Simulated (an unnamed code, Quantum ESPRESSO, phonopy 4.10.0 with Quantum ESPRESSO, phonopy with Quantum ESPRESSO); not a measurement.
**NaBe3 (Pm-3m): what a setting does to phonons from forces**

Aim: how the phonons of NaBe3 (Pm-3m) from displaced cells move with one setting.

Program: Quantum ESPRESSO 7.5. Level of theory: DFT LDA, plane waves, GBRV ultrasoft pseudopotentials (first level). Results are calculated unless marked as measured.

The structure was built from a prototype and need not be the compound's stable phase.

### Step 1. Starting point

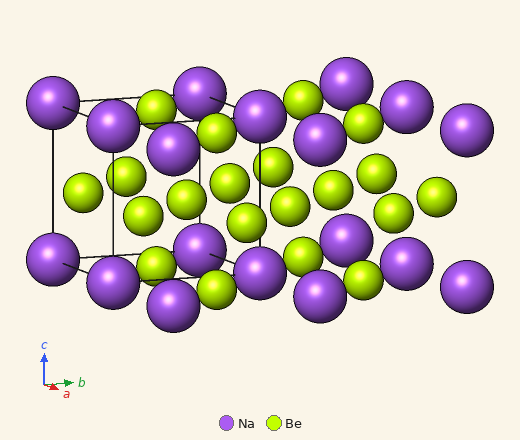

The cell as given, slightly off an axis (sodium purple, beryllium green). 2×2×1 cells are drawn. Some periodic images of atoms are drawn too.

As a file:

```cif
data_structure
_symmetry_space_group_name_H-M 'Pm-3m'
_symmetry_Int_Tables_number 221
_cell_length_a 3.8833
_cell_length_b 3.8833
_cell_length_c 3.8833
_cell_angle_alpha 90.000
_cell_angle_beta 90.000
_cell_angle_gamma 90.000
_cell_volume 58.56
loop_
_atom_site_label
_atom_site_type_symbol
_atom_site_symmetry_multiplicity
_atom_site_Wyckoff_symbol
_atom_site_fract_x
_atom_site_fract_y
_atom_site_fract_z
_atom_site_occupancy
Na1 Na 1 a 0.00000 0.00000 0.00000 1
Be1 Be 3 c 0.00000 0.50000 0.50000 1
```

### Step 2. A first look

A cheap run with smearing and empty bands tells whether the crystal has a gap, which sets the smearing width and the k meshes later on.

This step: DFT LDA, scalar-relativistic, plane waves, PAW; PAW set soft_1 (unnamed code).

input.yaml reads:

```yaml
crystal:
  lattice:
    - [3.88329475, 0.0, 0.0]
    - [0.0, 3.88329475, 0.0]
    - [0.0, 0.0, 3.88329475]
  atoms:
    - { symbol: Na, position: [0.0, 0.0, 0.0] }
    - { symbol: Be, position: [0.0, 0.5, 0.5] }
    - { symbol: Be, position: [0.5, 0.0, 0.5] }
    - { symbol: Be, position: [0.5, 0.5, 0.0] }
kpoints:
  mp_grid: { grid: [6, 6, 6] }
hamiltonian:
  xc: lda
  pseudopotentials: { kind: paw, paw: { folder: soft_1 }, xc_functional: pbe }
scf:
  occupations: { method: gaussian, width: 0.1 }
output:
  forces: true
  stress: true
  eigenvalues: true
```

On the command line:

```bash
dft run input.yaml --threads 2 --pin off --max-ram 5120MiB --backend cpu --events-out ev --progress --plain --runs-dir out
```

Numbers of over 12 decimals in the logs are rounded to 6 here.

Output:

```text
Engine: dft, aarch64-unknown-linux-gnu
Pseudopotentials: kind: paw
Pseudopotential: Na, paw, valence charge 9, recommended cutoff 420 eV (normal), soft_1/Na.paw
Pseudopotential: Be, paw, valence charge 2, recommended cutoff 420 eV (normal), soft_1/Be.paw
Functional definition: SPW92
  exchange = slater_x
  correlation = pw_c
Crystal: 4 atoms, lattice volume = 58.560 Å³
Basis set: ecut = 420 eV, 1189 PW (Γ)
Bands: 12, of which v1, the nominal top of the filled ones, is band 8 counted from 1 (7 counted from 0)
Symmetry: 48 space group operations
Space group: Pm-3m (ITA 221), of the structure as read, at distance tolerance 3.9e-5 Å
k-points: 20 of 216
Non-local potential: Na, projectors of the file, l = 0: 3, l = 1: 2, l = 2: 1
Non-local potential: Be, projectors of the file, l = 0: 2, l = 1: 2, l = 2: 1
PAW form: soft (Blöchl's): semilocal exchange-correlation on the pseudo side does not see the compensation charge
[...]
E_smearing   = -0.008705  (= −TS)
  E_closure    = -0.000000  (closes the sum)
  Σ components = -1727.290066   (vs F -1727.290066, Δ=0.00e0)
--- Forces (eV/Å), atoms counted from 1 ---
  atom   1  Na    -0.00000000     0.00000000     0.00000000
  atom   2  Be     0.00000000    -0.00000000     0.00000000
  atom   3  Be     0.00000000    -0.00000000    -0.00000000
  atom   4  Be     0.00000000    -0.00000000     0.00000000
  max |Σ_I F_I| component: 5.92e-31 eV/Å
--- Stress (GPa, compression-positive) ---
       -9.128623       0.000000       0.000000
        0.000000      -9.128623       0.000000
        0.000000       0.000000      -9.128623
  P = ⅓ Tr σ = -9.1286 GPa (-91.286 kbar)
--- Band table (eV; the first three rows and the last of 20) ---
  k-point 0: bands = [... 4 lower, -3.3306, 3.7183, 3.7183, 3.7183, 6.0613, 6.0613, 9.2347, 10.0918]
  k-point 1: bands = [... 4 lower, -3.0932, 2.3204, 3.9362, 3.9362, 6.1730, 7.1142, 9.3565, 9.3565]
  k-point 2: bands = [... 4 lower, -2.3946, 0.4342, 4.5433, 4.5433, 6.4604, 7.8236, 7.8236, 7.9768]
  k-point 19: bands = [... 4 lower, 1.3070, 2.5353, 2.5353, 2.5353, 3.1830, 3.1830, 3.1830, 8.2553]
[key lines of the parts left out:]
SCF converged after 6 iterations
Free energy (F): -1727.290066 eV
Fermi energy:    3.765874 eV
```

Run time: 0.57 s. Hardware: 2 threads of Arm Neoverse V1, shared host; peak memory 0.27 GiB.

Worked out from the results:

| Property | Result |
| --- | --- |
| pressure | -9.129 GPa |
| volume per atom | 14.64 Å³ |
| gap on the k-mesh | 0 eV |

No gap opens on this mesh, so smearing is kept; the start stands at -9.1 GPa.

### Step 3. The level's own cell, Quantum ESPRESSO LDA

A level has its own equilibrium cell, which is sought here. Plane waves with GBRV ultrasoft potentials: the basis doesn't move with the atoms and converges with the cutoff.

This step: DFT LDA, plane waves, GBRV ultrasoft pseudopotentials (Quantum ESPRESSO 7.5).

relax.py reads:

```python
import os
import numpy as np
from ase.io import read, write
from ase.calculators.espresso import Espresso, EspressoProfile
from ase.constraints import FixSymmetry
from ase.optimize import BFGS
from ase.filters import FrechetCellFilter

def calculator(label):
    return Espresso(profile=EspressoProfile(command='mpirun -n 2 pw.x -nk 2', pseudo_dir=os.path.abspath('pseudo')), directory=label,
                    pseudopotentials={'Na': 'Na.upf', 'Be': 'Be.upf'}, kpts=(12, 12, 12),
                    input_data=dict(ecutwfc=61.0, ecutrho=366.0, occupations='smearing', smearing='fd', degauss=0.00735, conv_thr=1e-10,
                                    mixing_beta=0.7, electron_maxstep=200, tprnfor=True, tstress=True))

atoms = read('POSCAR')
atoms.set_constraint(FixSymmetry(atoms, symprec=1e-3))
atoms.calc = calculator('relax')
opt = BFGS(FrechetCellFilter(atoms), trajectory='relax.traj')
if not opt.run(fmax=0.002, steps=80):
    raise RuntimeError('relaxation not converged')
print('cell', atoms.cell.cellpar().round(4), 'volume per atom', round(atoms.get_volume() / len(atoms), 4))
```

POSCAR reads:

```
Na Be
 1.0000000000000000
     3.8832947500000001    0.0000000000000000    0.0000000000000000
     0.0000000000000000    3.8832947500000001    0.0000000000000000
     0.0000000000000000    0.0000000000000000    3.8832947500000001
 Na  Be 
   1   3
Direct
  0.0000000000000000  0.0000000000000000  0.0000000000000000
  0.0000000000000000  0.4999999999999999  0.4999999999999999
  0.4999999999999999  0.0000000000000000  0.4999999999999999
  0.4999999999999999  0.4999999999999999  0.0000000000000000
```

On the command line:

```bash
python relax.py
```

Output:

```text
[clock times left out]
Step          Energy          fmax
BFGS:    0    -2432.940320        0.827371
BFGS:    1    -2432.969110        0.797873
BFGS:    2    -2433.280012        0.212686
BFGS:    3    -2433.298528        0.044066
BFGS:    4    -2433.299352        0.001896
cell [ 3.628  3.628  3.628 90.    90.    90.   ] volume per atom 11.9381
```

Step by step:

```
step  energy less that of the first step (eV)  volume (Å³)
   1                                   0.0000        58.56
   2                                  -0.0288        58.04
   3                                  -0.3397        49.96
   4                                  -0.3582        47.31
   5                                  -0.3590        47.75
```

```csv
"conventional cell, symmetrised",before,after,change
a (Å),3.883,3.628,-6.6 %
b (Å),3.883,3.628,-6.6 %
c (Å),3.883,3.628,-6.6 %
volume (Å³/atom),14.64,11.94,-18.5 %
```

Final coordinates:

```
Na Be
1.0
     3.62798    0.00000    0.00000
     0.00000    3.62798    0.00000
     0.00000    0.00000    3.62798
Na Be
1 3
Direct
  0.00000 0.00000 0.00000
  0.00000 0.50000 0.50000
  0.50000 0.00000 0.50000
  0.50000 0.50000 0.00000
```

Worked out from the results:

- volume per atom: 11.94 Å³

The cutoff is raised for this step, since the stress converges more slowly than the forces and a low one would shrink the cell.

### Step 4. Forces on displaced atoms, shift 0.02 Å

At the zone centre all cells move alike, so single atoms of the unit cell are moved, by 0.02 Å along the few directions that symmetry leaves unlike.

forces.py reads:

```python
import os
import numpy as np
from ase.io import read, write
from ase.calculators.espresso import Espresso, EspressoProfile
from glob import glob

def calculator(label):
    return Espresso(profile=EspressoProfile(command='mpirun -n 2 pw.x -nk 2', pseudo_dir=os.path.abspath('pseudo')), directory=label,
                    pseudopotentials={'Na': 'Na.upf', 'Be': 'Be.upf'}, kpts=(12, 12, 12),
                    input_data=dict(ecutwfc=45.0, ecutrho=270.0, occupations='smearing', smearing='fd', degauss=0.00735, conv_thr=1e-10,
                                    mixing_beta=0.7, electron_maxstep=200, tprnfor=True, tstress=False))

forces = []
for name in sorted(glob('POSCAR-*')):
    atoms = read(name, format='vasp')
    atoms.calc = calculator(name.replace('POSCAR', 'disp'))
    forces.append(atoms.get_forces())
    print(name, 'energy', round(atoms.get_potential_energy(), 6), 'eV  largest force', round(float(abs(forces[-1]).max()), 5), 'eV/A', flush=True)
np.save('forces.npy', np.array(forces))
```

POSCAR reads:

```
Na Be
 1.0000000000000000
     3.6279781999999989    0.0000000000000000    0.0000000000000000
     0.0000000000000000    3.6279781999999989    0.0000000000000000
     0.0000000000000000    0.0000000000000000    3.6279781999999989
 Na  Be 
   1   3
Direct
  0.0000000000000000  0.0000000000000000  0.0000000000000000
  0.0000000000000000  0.5000000000000000  0.5000000000000000
  0.5000000000000000  0.0000000000000000  0.5000000000000000
  0.5000000000000000  0.5000000000000000  0.0000000000000000
```

displace.py reads:

```python
import phonopy
from phonopy.interface.calculator import read_crystal_structure, write_supercells_with_displacements

cell, info = read_crystal_structure('POSCAR', interface_mode='vasp')
ph = phonopy.Phonopy(cell, supercell_matrix=[1, 1, 1], primitive_matrix='P')
ph.generate_displacements(distance=0.02)
write_supercells_with_displacements('vasp', ph.supercell, ph.supercells_with_displacements)
ph.save('phonopy_disp.yaml')
print(len(ph.supercells_with_displacements), 'displaced supercells of', len(ph.supercell), 'atoms')
```

On the command line:

```bash
python displace.py
python forces.py
```

Output:

```text
POSCAR-001 energy -2433.295132 eV  largest force 0.13995 eV/A
POSCAR-002 energy -2433.296129 eV  largest force 0.0673 eV/A
```

The largest force components lie between 0.067 and 0.14 eV/Å. The forces are taken at 45 Ry, well under the cutoff of the relaxation, so they carry a larger basis error.

### Step 5. Force constants by phonopy, shift 0.02 Å

Forces over shifts give the constants, symmetry fills in the rest, and the drift of the forces is removed so that the acoustic modes vanish at Γ.

phonons.py reads:

```python
import numpy as np
import phonopy

ph = phonopy.load('phonopy_disp.yaml', produce_fc=False, is_nac=False)
f = np.load('forces.npy')
ph.forces = f - f.mean(axis=1, keepdims=True)
ph.produce_force_constants()
ph.symmetrize_force_constants()
ph.run_qpoints([[0, 0, 0]])
print('THz', np.round(ph.qpoints.frequencies[0], 3))
ph.set_irreps([0, 0, 0], degeneracy_tolerance=0.05)
ph.show_irreps()
```

On the command line:

```bash
python phonons.py
```

Output:

```text
THz [-3.845 -3.845 -3.845 -0.    -0.     0.    12.826 12.826 12.826 13.064
 13.064 13.064]

-------------------------------
  Irreducible representations
-------------------------------
q-point: [0. 0. 0.]
Point group: m-3m
Point group at q-point: m-3m

Original rotation matrices:

     1         2         3         4         5         6
 --------  --------  --------  --------  --------  --------
  1  0  0  -1  0  0   0 -1  0   0  1  0  -1  0  0   1  0  0
  0  1  0   0 -1  0   1  0  0  -1  0  0   0 -1  0   0  1  0
  0  0  1   0  0 -1   0  0  1   0  0 -1   0  0  1   0  0 -1

     7         8         9        10        11        12
 --------  --------  --------  --------  --------  --------
  0  1  0   0 -1  0   1  0  0  -1  0  0   0 -1  0   0  1  0
 -1  0  0   1  0  0   0 -1  0   0  1  0  -1  0  0   1  0  0
  0  0  1   0  0 -1   0  0 -1   0  0  1   0  0 -1   0  0  1

    13        14        15        16        17        18
 --------  --------  --------  --------  --------  --------
 -1  0  0   1  0  0   0  1  0   0 -1  0   0  0  1   0  0 -1
  0  1  0   0 -1  0   1  0  0  -1  0  0   1  0  0  -1  0  0
  0  0 -1   0  0  1   0  0 -1   0  0  1   0  1  0   0 -1  0

    19        20        21        22        23        24
 --------  --------  --------  --------  --------  --------
  0  0  1   0  0 -1   0  0  1   0  0 -1   0  0  1   0  0 -1
  0 -1  0   0  1  0  -1  0  0   1  0  0   0  1  0   0 -1  0
  1  0  0  -1  0  0   0 -1  0   0  1  0  -1  0  0   1  0  0

    25        26        27        28        29        30
 --------  --------  --------  --------  --------  --------
  0  0 -1   0  0  1   0  0 -1   0  0  1   0  0 -1   0  0  1
  1  0  0  -1  0  0   0 -1  0   0  1  0  -1  0  0   1  0  0
  0 -1  0   0  1  0  -1  0  0   1  0  0   0  1  0   0 -1  0

    31        32        33        34        35        36
 --------  --------  --------  --------  --------  --------
  0  0 -1   0  0  1   0  1  0   0 -1  0   1  0  0  -1  0  0
[...]
37        38        39        40        41        42
 --------  --------  --------  --------  --------  --------
[...]
43        44        45        46        47        48
 --------  --------  --------  --------  --------  --------
[...]
Transformation matrix:

 1.000  0.000  0.000
 0.000  1.000  0.000
 0.000  0.000  1.000

Rotation matrices after transformation matrix:

     E         i        C4        S4       C4^2       sgh
 --------  --------  --------  --------  --------  --------
[...]
C4        S4       C4^2       sgh       C2        sgd
 --------  --------  --------  --------  --------  --------
[...]
C4^2       sgh       C2        sgd       C3        S6
 --------  --------  --------  --------  --------  --------
[...]
C2        sgd       C3        S6        C4        S4
 --------  --------  --------  --------  --------  --------
[...]
C3        S6        C2        sgd       C3        S6
 --------  --------  --------  --------  --------  --------
[...]
C4        S4        C3        S6        C4        S4
 --------  --------  --------  --------  --------  --------
[...]
0  1  0   0 -1  0   0  0  1   0  0 -1   0  0  1   0  0 -1
  1  0  0  -1  0  0   1  0  0  -1  0  0   0 -1  0   0  1  0

    C3        S6        C2        sgd       C3        S6
 --------  --------  --------  --------  --------  --------
  0 -1  0   0  1  0  -1  0  0   1  0  0   0 -1  0   0  1  0
  0  0  1   0  0 -1   0  0  1   0  0 -1   0  0 -1   0  0  1
 -1  0  0   1  0  0   0  1  0   0 -1  0   1  0  0  -1  0  0

    C2        sgd       C3        S6        C4        S4
 --------  --------  --------  --------  --------  --------
 -1  0  0   1  0  0   0  1  0   0 -1  0   1  0  0  -1  0  0
  0  0 -1   0  0  1   0  0 -1   0  0  1   0  0 -1   0  0  1
  0 -1  0   0  1  0  -1  0  0   1  0  0   0  1  0   0 -1  0

Character table:

  1 (  -3.845): T1u
    ( 3,   0.0) ( 3, 180.0) ( 1,   0.0) ( 1, 180.0) ( 1, 180.0) ( 1,   0.0)
    ( 1,   0.0) ( 1, 180.0) ( 1, 180.0) ( 1,   0.0) ( 1, 180.0) ( 1,   0.0)
    ( 1, 180.0) ( 1,   0.0) ( 1, 180.0) ( 1,   0.0) ( 0,   0.0) ( 0,   0.0)
    ( 1, 180.0) ( 1,   0.0) ( 0,   0.0) ( 0,   0.0) ( 1,   0.0) ( 1, 180.0)
    ( 0,   0.0) ( 0,   0.0) ( 1, 180.0) ( 1,   0.0) ( 0,   0.0) ( 0,   0.0)
    ( 1,   0.0) ( 1, 180.0) ( 0,   0.0) ( 0,   0.0) ( 1,   0.0) ( 1, 180.0)
    ( 0,   0.0) ( 0,   0.0) ( 1, 180.0) ( 1,   0.0) ( 0,   0.0) ( 0,   0.0)
    ( 1, 180.0) ( 1,   0.0) ( 0,   0.0) ( 0,   0.0) ( 1,   0.0) ( 1, 180.0)

  4 (  -0.000): T1u
    ( 3,   0.0) ( 3, 180.0) ( 1,   0.0) ( 1, 180.0) ( 1, 180.0) ( 1,   0.0)
    ( 1,   0.0) ( 1, 180.0) ( 1, 180.0) ( 1,   0.0) ( 1, 180.0) ( 1,   0.0)
    ( 1, 180.0) ( 1,   0.0) ( 1, 180.0) ( 1,   0.0) ( 0,   0.0) ( 0,   0.0)
    ( 1, 180.0) ( 1,   0.0) ( 0,   0.0) ( 0,   0.0) ( 1,   0.0) ( 1, 180.0)
    ( 0,   0.0) ( 0,   0.0) ( 1, 180.0) ( 1,   0.0) ( 0,   0.0) ( 0,   0.0)
    ( 1,   0.0) ( 1, 180.0) ( 0,   0.0) ( 0,   0.0) ( 1,   0.0) ( 1, 180.0)
    ( 0,   0.0) ( 0,   0.0) ( 1, 180.0) ( 1,   0.0) ( 0,   0.0) ( 0,   0.0)
    ( 1, 180.0) ( 1,   0.0) ( 0,   0.0) ( 0,   0.0) ( 1,   0.0) ( 1, 180.0)

  7 (  12.826): T2u
[...]
10 (  13.064): T1u
    ( 3,   0.0) ( 3, 180.0) ( 1,   0.0) ( 1, 180.0) ( 1, 180.0) ( 1,   0.0)
    ( 1,   0.0) ( 1, 180.0) ( 1, 180.0) ( 1,   0.0) ( 1, 180.0) ( 1,   0.0)
    ( 1, 180.0) ( 1,   0.0) ( 1, 180.0) ( 1,   0.0) ( 0,   0.0) ( 0,   0.0)
    ( 1, 180.0) ( 1,   0.0) ( 0,   0.0) ( 0,   0.0) ( 1,   0.0) ( 1, 180.0)
    ( 0,   0.0) ( 0,   0.0) ( 1, 180.0) ( 1,   0.0) ( 0,   0.0) ( 0,   0.0)
    ( 1,   0.0) ( 1, 180.0) ( 0,   0.0) ( 0,   0.0) ( 1,   0.0) ( 1, 180.0)
    ( 0,   0.0) ( 0,   0.0) ( 1, 180.0) ( 1,   0.0) ( 0,   0.0) ( 0,   0.0)
    ( 1, 180.0) ( 1,   0.0) ( 0,   0.0) ( 0,   0.0) ( 1,   0.0) ( 1, 180.0)
```

Numbers from this step:

```yaml
highest_optical_zone_centre_mode_no_lo_to_term: 435.8 cm⁻¹
lowest_optical_zone_centre_mode: -128.2 cm⁻¹
```

No LO-TO term; unit eigenvectors of the mass-weighted matrix. Modes at Γ, with each element's share of the kinetic energy (negative means imaginary):

| mode | frequency (cm⁻¹) | symmetry | Na % | Be % |
| --- | --- | --- | --- | --- |
| 1 | -128.2 | T1u | 10 | 90 |
| 2 | -128.2 | T1u | 10 | 90 |
| 3 | -128.2 | T1u | 10 | 90 |
| 4 | 0.0 | T1u | 46 | 54 |
| 5 | 0.0 | T1u | 46 | 54 |
| 6 | 0.0 | T1u | 46 | 54 |
| 7 | 427.8 | T2u | 0 | 100 |
| 8 | 427.8 | T2u | 0 | 100 |
| 9 | 427.8 | T2u | 0 | 100 |
| 10 | 435.8 | T1u | 44 | 56 |
| 11 | 435.8 | T1u | 44 | 56 |
| 12 | 435.8 | T1u | 44 | 56 |

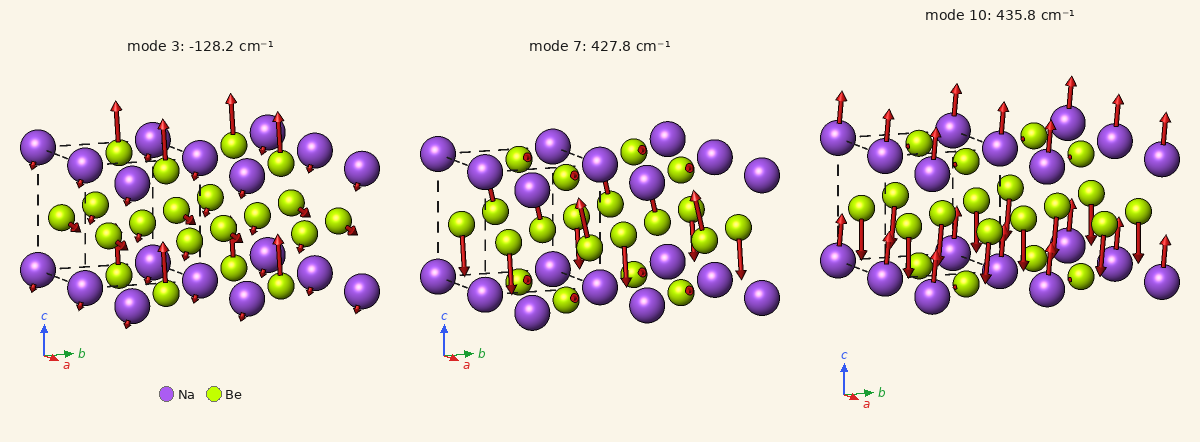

Displacement patterns of modes 3, 7 and 10 at Γ; arrows are exaggerated. 2×2×1 cells are drawn. Some periodic images of atoms are drawn too.

The lowest optical mode at Γ is imaginary, 128i cm⁻¹.

### Step 6. Displaced cells, shift 0.001 Å

A small shift can drown in the noise of the forces and a large one picks up anharmonic terms, so the shift is scanned.

forces.py is that of step 4.

POSCAR is that of step 4.

displace.py, as its differences from that of step 4:

```diff
@@ -5,3 +5,3 @@
 ph = phonopy.Phonopy(cell, supercell_matrix=[1, 1, 1], primitive_matrix='P')
-ph.generate_displacements(distance=0.02)
+ph.generate_displacements(distance=0.001)
 write_supercells_with_displacements('vasp', ph.supercell, ph.supercells_with_displacements)
```

On the command line:

```bash
python displace.py
python forces.py
```

Output:

```text
POSCAR-001 energy -2433.296518 eV  largest force 0.00701 eV/A
POSCAR-002 energy -2433.29652 eV  largest force 0.00334 eV/A
```

The largest force components lie between 0.0033 and 0.0070 eV/Å; forces this small want a tight SCF.

### Step 7. Force constants by phonopy, shift 0.001 Å

phonons.py is that of step 5.

On the command line:

```bash
python phonons.py
```

Output:

```text
THz [-3.971 -3.971 -3.971  0.     0.     0.    12.767 12.767 12.767 13.074
 13.074 13.074]

-------------------------------
  Irreducible representations
-------------------------------
q-point: [0. 0. 0.]
Point group: m-3m
Point group at q-point: m-3m

Original rotation matrices:

     1         2         3         4         5         6
 --------  --------  --------  --------  --------  --------
  1  0  0  -1  0  0   0 -1  0   0  1  0  -1  0  0   1  0  0
  0  1  0   0 -1  0   1  0  0  -1  0  0   0 -1  0   0  1  0
  0  0  1   0  0 -1   0  0  1   0  0 -1   0  0  1   0  0 -1

     7         8         9        10        11        12
 --------  --------  --------  --------  --------  --------
[...]
13        14        15        16        17        18
 --------  --------  --------  --------  --------  --------
[...]
37        38        39        40        41        42
[...]
43        44        45        46        47        48
[...]
Transformation matrix:

 1.000  0.000  0.000
 0.000  1.000  0.000
 0.000  0.000  1.000
[...]
C4^2       sgh       C2        sgd       C3        S6
[...]
C2        sgd       C3        S6        C4        S4
[...]
C3        S6        C2        sgd       C3        S6
[...]
C4        S4        C3        S6        C4        S4
[...]
C3        S6        C2        sgd       C3        S6
 --------  --------  --------  --------  --------  --------
[...]
C2        sgd       C3        S6        C4        S4
 --------  --------  --------  --------  --------  --------
[...]
0  0 -1   0  0  1   0  0 -1   0  0  1   0  0 -1   0  0  1
  0 -1  0   0  1  0  -1  0  0   1  0  0   0  1  0   0 -1  0

Character table:

  1 (  -3.971): T1u
    ( 3,   0.0) ( 3, 180.0) ( 1,   0.0) ( 1, 180.0) ( 1, 180.0) ( 1,   0.0)
    ( 1,   0.0) ( 1, 180.0) ( 1, 180.0) ( 1,   0.0) ( 1, 180.0) ( 1,   0.0)
    ( 1, 180.0) ( 1,   0.0) ( 1, 180.0) ( 1,   0.0) ( 0,   0.0) ( 0,   0.0)
[...]
4 (  -0.000): T1u
[...]
7 (  12.767): T2u
[...]
10 (  13.074): T1u
[...]
( 0,   0.0) ( 0,   0.0) ( 1, 180.0) ( 1,   0.0) ( 0,   0.0) ( 0,   0.0)
    ( 1, 180.0) ( 1,   0.0) ( 0,   0.0) ( 0,   0.0) ( 1,   0.0) ( 1, 180.0)
```

The highest optical mode goes from 435.8 cm⁻¹ in the first run to 436.1 cm⁻¹ in the same cell.

(Continued in part 2 of 3.)

[Host names and launcher messages were left out of these logs when they were recorded.]

[Logs are printed without paths, hosts, clocks, repeated set-up lines and the standing remarks that a program may print on its own settings, such as how far it seeks lower states.]

[Hosts, paths, dates, database ids (printed as entryN), source tags and the programs' standing remarks are cut or masked in the printed files.]
